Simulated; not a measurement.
# BaTiO3 (P4mm): modes against biaxial strain in the (001) plane, that of a and b, part 2 of 4

Wanted: the shifts of the zone-centre modes of BaTiO3 (P4mm) with strain.

DFT LDA, scalar-relativistic, plane waves, PAW; PAW set soft_1.

So far. Step 4 (Tight relaxation): The largest force component left is 0.57 meV/Å and the pressure is 0.000 GPa, within the tolerances set. The cell now holds 12.26 Å³/atom.

The database entry behind the starting cell differs from later determinations by our own check (c/a about 0.6 % short), so it need not match the best structure at ambient conditions.

### Step 5. Modes at rest

The modes at rest are the reference of the series, and the response to a field gives the dielectric tensor and the Born charges.

The input, input.yaml:

```yaml
crystal:
  lattice:
    - [3.9269707458, 0.0, 0.0]
    - [0.0, 3.9269707458, 0.0]
    - [0.0, 0.0, 3.9745617784]
  atoms:
    - { symbol: O, position: [0.5, 0.5, 0.0221038363] }
    - { symbol: O, position: [0.5, 0.0, 0.5154553462] }
    - { symbol: O, position: [0.0, 0.5, 0.5154553462] }
    - { symbol: Ti, position: [0.5, 0.5, 0.4888978265] }
    - { symbol: Ba, position: [0.0, 0.0, 0.0010876448] }
kpoints:
  mp_grid: { grid: [8, 8, 8] }
hamiltonian:
  xc: lda
  pseudopotentials: { kind: paw, paw: { folder: soft_1 }, xc_functional: pbe }
scf:
  occupations: { method: fixed }
output:
  eigenvalues: true
phonons:
  method: dfpt
  dielectric: true
  rigid_motions: translations
```

Run with:

```console
dft run input.yaml --threads 8 --pin off --max-ram 20480MiB --backend cpu --events-out ev --progress --plain --runs-dir out
```

Numbers of over 12 decimals in the logs are rounded to 6 here.

The program printed:

```text
[...]
Crystal: 5 atoms, lattice volume = 61.292 Å³
Basis set: ecut = 420 eV, 1213 PW (Γ), exchange–correlation on 54×54×54 points (8 copies of the dense FFT grid, shifted against one another)
Bands: 25, of which v1, the nominal top of the filled ones, is band 20 counted from 1 (19 counted from 0)
Symmetry: 8 space group operations
k-points: 260 of 512 (irreducible under 1 space group operation, time reversal used)
[...]
SCF iter   1: F=—  HF=-9905.107547 eV  |F-HF|=—  |Δ(HF+E_count)|=         —  Δρ=5.43e-2  dr2=1.88e0  ethr=3.10e-3  ⟨swp⟩=4.7  Hψ=25229  notcnv=0  defer=563
[...]
SCF iter  11: F=-9904.638441 eV  HF=-9904.638441 eV  |F-HF|=1.82e-11  |Δ(HF+E_count)|=  1.82e-12  Δρ=2.06e-7  dr2=2.80e-11  ethr=1.00e-12  ⟨swp⟩=11.8  Hψ=42365  notcnv=0
SCF 1 converged in 11 iterations: F = -9904.638441 eV  dr2 = 2.80e-11
[...]
DFPT response loops at Γ: preconditioner auto → none (the input reference at scf.mixing.eps_inf says where Resta's filter doesn't serve); β = 0.50; Broyden in place of MSR1
── the response to a field inside a basis, on 8×8×8 k-points: an SCF that follows is theirs, and a resumed run solves both again ──
Bands: 21, of which v1, the nominal top of the filled ones, is band 20 counted from 1 (19 counted from 0)
k-points: 40 of 512 (time reversal used)
[...]
Eigensolver: Dense (40 Hₖ)
SCF iter   1: F=—  HF=-9904.634725 eV  |F-HF|=—  |Δ(HF+E_count)|=         —  Δρ=4.53e-4  dr2=2.37e-5  ethr=1.00e-1
[...]
SCF iter   4: F=-9904.634717 eV  HF=-9904.634717 eV  |F-HF|=4.61e-8  |Δ(HF+E_count)|=   4.73e-7  Δρ=1.44e-5  dr2=7.81e-8  ethr=5.18e-9
SCF 1 converged in 4 iterations: F = -9904.634717 eV  dr2 = 7.81e-8
[...]
SCF converged after 11 iterations
Free energy (F): -9904.638441 eV
[...]
Internal energy: -9904.638441 eV  (E = F + TS)
E sigma→0 (E₀):  -9904.638441 eV
Fermi energy:    10.597625 eV
[...]
--- Band table (eV; the first three rows and the last of 260) ---
  k-point 0: bands = [... 16 lower, 9.3141, 10.3416, 10.3589, 10.3589, 12.4497, 12.6975, 12.6975, 15.0354, ... 1 higher]
  k-point 1: bands = [... 16 lower, 9.1746, 9.9820, 10.2888, 10.2888, 12.4697, 12.9780, 12.9780, 15.0368, ... 1 higher]
  k-point 2: bands = [... 16 lower, 8.8724, 9.3117, 10.1289, 10.1289, 12.5190, 13.5876, 13.5876, 15.0388, ... 1 higher]
  k-point 259: bands = [... 16 lower, 8.2385, 10.4699, 10.4699, 10.5976, 15.0825, 15.0825, 15.1103, 17.4224, ... 1 higher]
--- Phonons (Γ-DFPT): 9 representative perturbations + reference, on 260 of 512 k-points (Σ response iterations 31) ---
  k mesh reduced under 1 symmetry operation, with k and −k counted as one. Each operation leaves every solved perturbation unchanged. A smaller set is not considered because the run solves the response to a homogeneous field
  ASR residual: 1.552e-4 → 0.000e0 eV/Å²; symmetrization residual: 1.467e-5 eV/Å²
  ASR residual per site (eV/Å²): 1.61e-5 3.29e-5 3.29e-5 1.55e-4 4.63e-5
  Γ frequencies (cm⁻¹): -94.93 -94.93 0.00 0.00 0.00 174.16 179.08 179.08 261.41 288.32 288.32 288.62 481.00 481.00 508.52
  ε∞ (high-frequency dielectric tensor):
        6.551681     0.000000    -0.000000
        0.000000     6.551681     0.000000
       -0.000000     0.000000     6.043829
  softest optical mode at Γ: -94.93 cm⁻¹; the repairs (sum rule, projections) moved no ω² at Γ by more than (2.15 cm⁻¹)²
  Born effective charges Z* (e; rows j = field, columns β = displacement):
    site 0:
        -2.09284    0.00000   -0.00000
         0.00000   -2.09284    0.00000
         0.00000    0.00000   -5.02062
    site 1:
        -2.16872    0.00000    0.00000
         0.00000   -5.66049    0.00000
        -0.00000    0.00000   -2.03466
    site 2:
        -5.66049    0.00000    0.00000
         0.00000   -2.16872    0.00000
         0.00000    0.00000   -2.03466
    site 3:
         7.14891    0.00000   -0.00000
         0.00000    7.14891    0.00000
        -0.00000    0.00000    6.26047
    site 4:
         2.77314    0.00000   -0.00000
         0.00000    2.77314    0.00000
        -0.00000    0.00000    2.82946
  Z* charge neutrality: 1.071e-3 e pre-enforcement
  solved inside a basis spanned on kpoints, on 8×8×8 k-points, its susceptibility summed on 12×12×12: ε∞ is read to err by 1.9e-2, Z* by 2.8e-2 e (field_mesh: kpoints solves on kpoints); Z* is corrected for what the basis lacks
  optical modes at Γ without the LO–TO term, one row a degenerate level:
      ω (cm⁻¹)  modes    IR ((D/Å)²/amu)
        -94.93      2           157.4663
        174.16      1             8.1846
        179.08      2             3.3210
        261.41      1            49.6964
        288.32      2             0.2150
        288.62      1             0.0000
        481.00      2             9.4506
        508.52      1            10.6421
  optical modes at Γ + LO–TO along q̂ = [1.0000, 0.0000, 0.0000]:
      ω (cm⁻¹)  modes    IR ((D/Å)²/amu)
        -94.93      1            78.7331
        174.16      1             8.1846
        176.41      1             0.0188
        179.08      1             1.6605
        261.41      1            49.6964
        288.04      1             0.0085
        288.32      1             0.1075
        288.62      1             0.0000
        454.11      1             3.8377
        481.00      1             4.7253
        508.52      1            10.6421
        685.50      1            81.3615
  optical modes at Γ + LO–TO along q̂ = [0.0000, 1.0000, 0.0000]:
      ω (cm⁻¹)  modes    IR ((D/Å)²/amu)
        -94.93      1            78.7331
        174.16      1             8.1846
[...]
454.11      1             3.8377
        481.00      1             4.7253
        508.52      1            10.6421
        685.50      1            81.3615
  optical modes at Γ + LO–TO along q̂ = [0.0000, 0.0000, 1.0000]:
      ω (cm⁻¹)  modes    IR ((D/Å)²/amu)
        -94.93      2           157.4663
        179.08      2             3.3210
        187.35      1             0.0744
        288.32      2             0.2150
        288.62      1             0.0000
        458.80      1             4.1249
        481.00      2             9.4506
        711.47      1            64.3237
```

Run time: 78 s. Hardware: 8 threads of Arm Neoverse V2, shared host; peak memory 1.9 GiB.

In the SCF lines HF is the Harris–Foulkes energy and dr2 the Hartree energy of the density residual, in eV; the loop may stop once dr2 is under the threshold and the program's other checks hold. Hψ counts applications of the Hamiltonian.

This step gave:

| Quantity | Value |
| --- | --- |
| sum-rule residual before enforcement | 1.55e-4 eV/Å² |
| miss of the charge sum rule | 0.001071 e |
| estimated error of the dielectric tensor | 0.01883 |
| estimated error of the Born charges | 0.02848 e |
| point group | 4mm |
| highest optical mode at the zone centre (no LO-TO term) | 508.5 cm⁻¹ |
| lowest optical zone-centre mode | -94.93 cm⁻¹ |
| mean high-frequency dielectric constant | 6.382 |
| largest Born charge (third of the trace) | 6.853 e |
| top of the zone-centre spectrum with the field | 711.5 cm⁻¹ |

Without the LO-TO term. Patterns of degenerate modes are one choice out of their space. Modes at Γ, with each element's share of the kinetic energy (negative means imaginary):

```csv
mode,frequency (cm⁻¹),symmetry,O %,Ti %,Ba %
1,-94.9,E,55,45,0
2,-94.9,E,55,45,0
3,0.0,acoustic,21,21,59
4,0.0,acoustic,21,21,59
5,0.0,acoustic,21,21,59
6,174.2,A1,41,18,40
7,179.1,E,26,33,41
8,179.1,E,26,33,41
9,261.4,A1,38,61,1
10,288.3,E,100,0,0
11,288.3,E,100,0,0
12,288.6,B1,100,0,0
13,481.0,E,99,1,0
14,481.0,E,99,1,0
15,508.5,A1,100,0,0
```

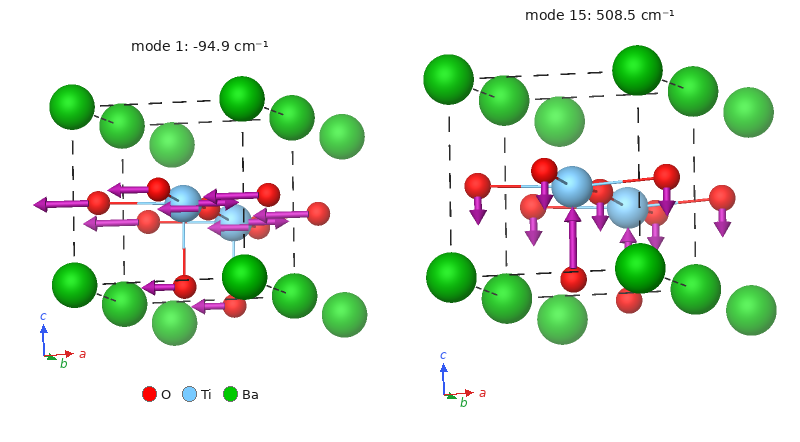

Displacement patterns of modes 1 and 15 at Γ; arrows are exaggerated. 1×2×1 cells are drawn. Some periodic images of atoms are drawn too.

Optical modes at the zone centre, without and with the macroscopic field of the longitudinal modes; each column is sorted by frequency, so a row need not hold one and the same mode. Modes with and without the field, by row:

```csv
rank among optical modes,no field (cm⁻¹),"q along (1, 0, 0) (cm⁻¹)","q along (0, 0, 1) (cm⁻¹)"
1,-94.9,-94.9,-94.9
2,-94.9,174.2,-94.9
3,174.2,176.4,179.1
4,179.1,179.1,179.1
5,179.1,261.4,187.3
6,261.4,288,288.3
7,288.3,288.3,288.3
8,288.3,288.6,288.6
9,288.6,454.1,458.8
10,481,481,481
11,481,508.5,481
12,508.5,685.5,711.5
```

Born charge (rows field, columns displacement) (e), principal values of the symmetric part by kind of site:

```csv
atom,atoms with these values,low,middle,high,mean
O1,1,-5.02,-2.09,-2.09,-3.07
O2,2,-5.66,-2.17,-2.03,-3.29
Ti4,1,6.26,7.15,7.15,6.85
Ba5,1,2.77,2.77,2.83,2.79
```

In full for O1:

```
-2.09  0.00  0.00
 0.00 -2.09  0.00
 0.00  0.00 -5.02
```

High-frequency dielectric tensor:

```
6.55 0.00 0.00
0.00 6.55 0.00
0.00 0.00 6.04
```

Transverse modes; imaginary modes are left out. Lines of the infrared spectrum (strongest = 100):

```csv
position (cm⁻¹),relative intensity
174,16
179,6.7
261,100
288,0.4
289,0.0
481,19
508,21
```

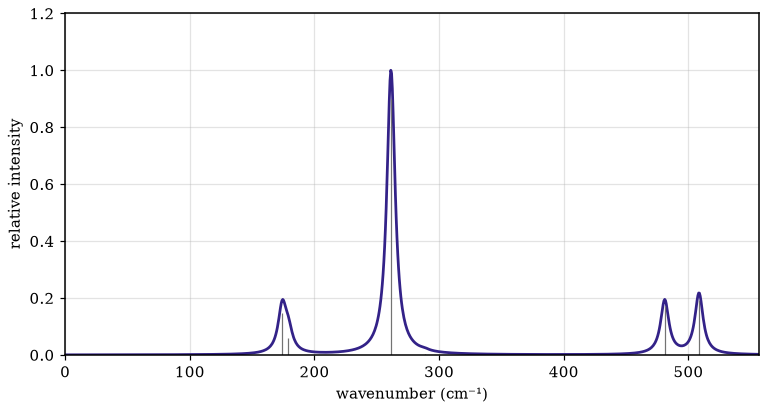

The infrared spectrum, broadened with Lorentzians of width 8 cm⁻¹; bars mark the lines.

Before it was imposed, the acoustic sum rule was missed by 1.6e-4 eV/Å² and the charge sum rule by 0.0011 e. Small misses are needed for a sound result but don't prove that mesh and cutoff are converged. The lowest optical mode is imaginary, 94.9i cm⁻¹, so the energy falls along it.

### Step 6. A member of the series: biaxial strain of +4 % in the (001) plane, that of a and b

The cell takes a biaxial strain of +4 % in the (001) plane, that of a and b. The strained lengths are held, while the rest of the cell and the atoms relax.

input.yaml, the sections that differ from step 5:

```yaml
crystal:
  lattice:
    - [4.0840495757, 0.0, 0.0]
    - [0.0, 4.0840495757, 0.0]
    - [0.0, 0.0, 3.8665018556]
  atoms:
    - { symbol: O, position: [0.5, 0.5, 0.0085851487] }
    - { symbol: O, position: [0.5, 0.0, 0.5085921377] }
    - { symbol: O, position: [0.0, 0.5, 0.5085921377] }
    - { symbol: Ti, position: [0.5, 0.5, 0.5086221343] }
    - { symbol: Ba, position: [0.0, 0.0, 0.0086084415] }
output:
  forces: true
  stress: true
  eigenvalues: true
relax:
  adjacent_minimum: "off"
  f_tol: 0.001
  max_steps: 60
  cell: { stress_tol: 0.01, fix: [a, b, gamma] }
# kpoints, hamiltonian, scf: as in step 5
# phonons: removed
```

The program printed:

```text
[...]
Crystal: 5 atoms, lattice volume = 64.491 Å³
Basis set: ecut = 420 eV, 1277 PW (Γ)
Bands: 25, of which v1, the nominal top of the filled ones, is band 20 counted from 1 (19 counted from 0)
Symmetry: 8 space group operations
[...]
k-points: 75 of 512 (time reversal used)
[...]
cell:  # Å, volume = 64.1294 Å³
    - [4.0840495757, 0, -4.450786285476583e-18]
    - [0, 4.0840495757, 0]
    - [-4.2137033629726806e-18, 0, 3.844814]
  atoms:
    - { symbol: O, position: [0.500000, 0.500000, 0.00860063] }
    - { symbol: O, position: [0.500000, 0, 0.508600] }
    - { symbol: O, position: [0, 0.500000, 0.508600] }
    - { symbol: Ti, position: [0.500000, 0.500000, 0.508600] }
    - { symbol: Ba, position: [0, 0, 0.00859877] }
[key lines of the parts left out:]
SCF converged after 6 iterations
Free energy (F): -9904.445656 eV
Fermi energy:    9.956397 eV
P = ⅓ Tr σ = -8.0267 GPa (-80.267 kbar)
```

The job ended after 13 s (8 threads; peak memory 0.56 GiB).

Step by step:

```csv
step,energy less that of the first step (eV),largest force component (eV/Å),pressure (GPa),volume (Å³)
1,0.0000,0.0000,-9.05,64.49
2,-0.0028,0.0001,-8.37,64.25
3,-0.0034,0.0001,-8.02,64.14
4,-0.0034,0.0001,-8.03,64.14
5*,-0.0023,0.0001,-8.05,64.14
6,-0.0023,0.0000,-8.03,64.13
7*,-0.0023,0.0000,-8.03,64.13
```

Relaxation steps marked * repeat the geometry before them on a plane-wave basis chosen anew for their cell, so energy and pressure can jump there.

The run keeps the 8 symmetry operations that it works with, so distortions that break them were not tested.

```csv
"conventional cell, symmetrised",before,after,change
a (Å),4.084,4.084,+0.0 %
b (Å),4.084,4.084,+0.0 %
c (Å),3.867,3.845,-0.6 %
volume (Å³/atom),12.90,12.83,-0.6 %
```

Numbers from this step:

```yaml
pressure: -8.027 GPa
gap_on_the_k_mesh: 1.592 eV
volume_per_atom: 12.83 Å³
```

The largest force component left is 0.033 meV/Å.

(Continued in part 3 of 4.)

[Logs are printed without paths, hosts, clocks, repeated set-up lines and the standing remarks that a program may print on its own settings, such as how far it seeks lower states.]

[Hosts, paths, dates, database ids (printed as entryN), source tags and the programs' standing remarks are cut or masked in the printed files.]
